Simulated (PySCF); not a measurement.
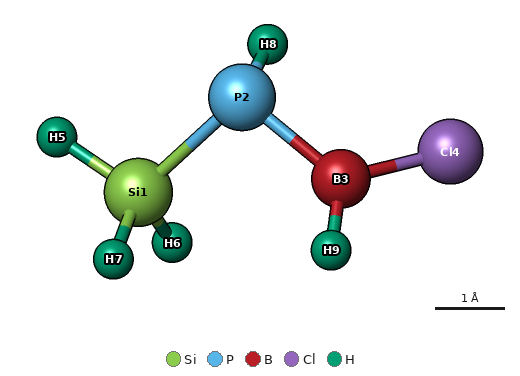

**Figure 1.** The structure as given in the input (ball-and-stick view, seen at a tilt; atoms are numbered from 1 in the order of the input). Bond lengths as drawn: B–Cl 1.75 Å, B–H 1.21 Å, B–P 1.88 Å, H–P 1.42 Å, H–Si 1.49 Å and P–Si 2.25 Å.

## Two runs on BSiPH5Cl

System: BSiPH5Cl, SMILES [SiH3]PBCl.
Method of run 1: TDDFT PBE0/def2-SVP, vertical, gas phase, core orbitals frozen in the response (PySCF 2.14.0).

The geometry comes from this level: PBE0-D3(BJ)/def2-SVP. Text and figures count atoms from 1; the logs count them from 0 in places.

## Input, run 1
```
{"job": {"kind": "uv", "xc": "PBE0", "basis": "def2-SVP"}, "charge": 0, "multiplicity": 1}
Si    -1.037118     0.112060    -0.268869
P      0.834202     1.345935    -0.030802
B      2.017828    -0.014493     0.509714
Cl     3.586135    -0.244706    -0.230690
H     -2.080380     0.977895    -0.892347
H     -0.854681    -1.111201    -1.106164
H     -1.456452    -0.285094     1.106327
H      1.213672     1.534667    -1.389607
H      1.739137    -0.703141     1.459941
```

The first line tells a small driver script what to run in PySCF; the rest is the geometry in Å.

Launched with:
```bash
OMP_NUM_THREADS=1 python <driver script> task.json out
```

Hardware: 1 CPU thread, shared host.

## Output (run 1)
```
coarse grid: 9064 points
cycle   1  E = -1118.0002140640  dE =  3.380e-02  |g| = 1.749e-01  |ddm| = 2.792e+00
cycle   2  E = -1118.0032523102  dE = -3.038e-03  |g| = 1.563e-01  |ddm| = 5.211e-01
cycle   3  E = -1118.0104065548  dE = -7.154e-03  |g| = 2.759e-02  |ddm| = 2.729e-01
cycle   4  E = -1118.0106017927  dE = -1.952e-04  |g| = 1.368e-02  |ddm| = 4.853e-02
cycle   5  E = -1118.0106698554  dE = -6.806e-05  |g| = 1.910e-03  |ddm| = 1.924e-02
cycle   6  E = -1118.0106711905  dE = -1.335e-06  |g| = 5.535e-04  |ddm| = 3.737e-03
final grid: 73672 points
cycle   7  E = -1118.1323628747  dE = -1.048e-05  |g| = 3.512e-03  |ddm| = 1.939e-02
cycle   8  E = -1118.1323612959  dE =  1.579e-06  |g| = 4.051e-03  |ddm| = 1.080e-02
cycle   9  E = -1118.1323671355  dE = -5.840e-06  |g| = 3.957e-04  |ddm| = 6.024e-03
cycle  10  E = -1118.1323671883  dE = -5.282e-08  |g| = 1.100e-04  |ddm| = 6.637e-04
cycle  11  E = -1118.1323671920  dE = -3.733e-09  |g| = 2.217e-05  |ddm| = 1.670e-04
cycle  12  E = -1118.1323671922  dE = -1.962e-10  |g| = 5.587e-06  |ddm| = 4.333e-05
converged SCF energy = -1118.1323671922

Static polarisability (au): isotropic 71.997, principal 56.246 64.761 94.984

Singlet excitations
state   eV       nm        f      main configurations
  1   4.6463    266.8   0.03328   H->L 0.81, H-1->L 0.17
  2   5.4496    227.5   0.10758   H-1->L 0.79, H->L 0.16
  3   6.4794    191.4   0.04095   H-2->L 0.91
  4   6.6656    186.0   0.02187   H->L+1 0.61, H->L+2 0.34
  5   6.8302    181.5   0.04439   H->L+2 0.61, H->L+1 0.29
  6   7.0643    175.5   0.01729   H-3->L 0.76, H-6->L 0.18
  7   7.3776    168.1   0.03092   H-4->L 0.72, H-5->L 0.17
  8   7.5252    164.8   0.02420   H->L+3 0.72, H-1->L+1 0.20
  9   7.5874    163.4   0.02247   H-6->L 0.71, H-3->L 0.17
 10   7.6471    162.1   0.01406   H-5->L 0.69, H-4->L 0.15

Triplet excitations (Tamm-Dancoff, eV): 3.7630 4.8077 5.8397 5.9491
```

The input of run 2 differs as follows (lines with − go, lines with + come):
```diff
-"basis": "def2-SVP"
+"basis": "6-31G*"
```

How does run 2 compare with run 1?

The total energy of run 2 is 188.7 kcal/mol lower, which measures the change of settings and not a stability. The dipole moment goes from 1.06 to 1.37 D. The number of SCF iterations is the same. The basis functions go from 93 to 78.

## Output (run 2)
```
coarse grid: 9064 points
cycle   1  E = -1118.4695035389  dE =  7.418e-02  |g| = 1.781e-01  |ddm| = 2.673e+00
cycle   2  E = -1118.4730292272  dE = -3.526e-03  |g| = 1.614e-01  |ddm| = 5.342e-01
cycle   3  E = -1118.4814711389  dE = -8.442e-03  |g| = 2.399e-02  |ddm| = 2.676e-01
cycle   4  E = -1118.4816112811  dE = -1.401e-04  |g| = 1.352e-02  |ddm| = 5.200e-02
cycle   5  E = -1118.4816772926  dE = -6.601e-05  |g| = 1.813e-03  |ddm| = 2.030e-02
cycle   6  E = -1118.4816784917  dE = -1.199e-06  |g| = 5.064e-04  |ddm| = 3.772e-03
final grid: 73672 points
cycle   7  E = -1118.4330189454  dE = -6.949e-06  |g| = 4.003e-03  |ddm| = 1.574e-02
cycle   8  E = -1118.4330163725  dE =  2.573e-06  |g| = 4.815e-03  |ddm| = 1.198e-02
cycle   9  E = -1118.4330248693  dE = -8.497e-06  |g| = 3.732e-04  |ddm| = 6.871e-03
cycle  10  E = -1118.4330249158  dE = -4.656e-08  |g| = 1.117e-04  |ddm| = 7.015e-04
cycle  11  E = -1118.4330249199  dE = -4.021e-09  |g| = 1.985e-05  |ddm| = 1.609e-04
cycle  12  E = -1118.4330249200  dE = -1.662e-10  |g| = 5.314e-06  |ddm| = 4.187e-05
converged SCF energy = -1118.4330249200

Static polarisability (au): isotropic 71.043, principal 53.307 63.382 96.442

Singlet excitations
state   eV       nm        f      main configurations
  1   4.6691    265.5   0.04260   H->L 0.82, H-1->L 0.16
  2   5.4648    226.9   0.10974   H-1->L 0.80, H->L 0.15
  3   6.4867    191.1   0.02723   H-2->L 0.63, H->L+1 0.33
  4   6.5965    188.0   0.07287   H->L+1 0.58, H-2->L 0.28
  5   6.7676    183.2   0.04460   H->L+2 0.90
  6   7.1151    174.3   0.01435   H-3->L 0.71, H-6->L 0.19, H-4->L 0.08
  7   7.3978    167.6   0.03969   H-4->L 0.70, H-3->L 0.10, H-5->L 0.09
  8   7.5684    163.8   0.00852   H->L+3 0.43, H-1->L+1 0.29, H-5->L 0.12
  9   7.6162    162.8   0.02867   H-6->L 0.56, H-3->L 0.16, H-5->L 0.08
 10   7.6926    161.2   0.01329   H-5->L 0.63, H-4->L 0.15, H-6->L 0.13

Triplet excitations (Tamm-Dancoff, eV): 3.7637 4.8560 5.7407 5.9586
```

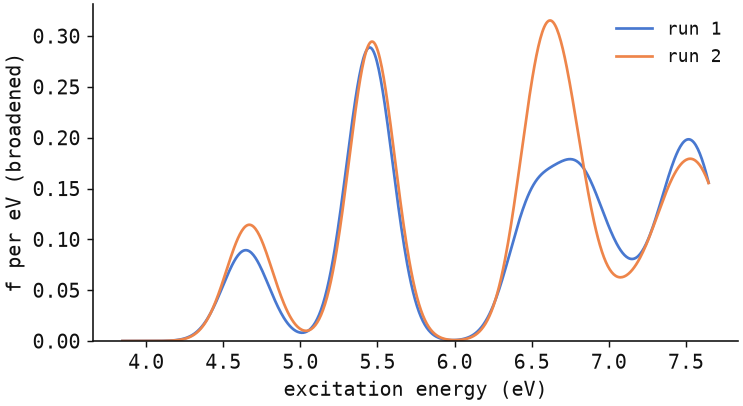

**Figure 2.** Absorption of the two runs from their computed states, each broadened by a Gaussian of 0.35 eV full width; the range ends where the shorter list of states ends.

## The two runs side by side

```tsv
quantity	run 1	run 2
outcome	converged	converged
total energy (hartree)	−1118.132367	−1118.433025
HOMO (eV)	−7.48	−7.48
LUMO (eV)	−1.69	−1.68
dipole moment (D)	1.06	1.37
lowest excitation (eV)	4.65	4.67
SCF iterations	12	12
strongest computed line (eV)	5.45	5.46
basis functions	93	78
wall time (shared host)	6.4 s	5.3 s
```

Hardware used for the timed runs behind this: one thread of Arm Neoverse V2. The machines were shared with other jobs.
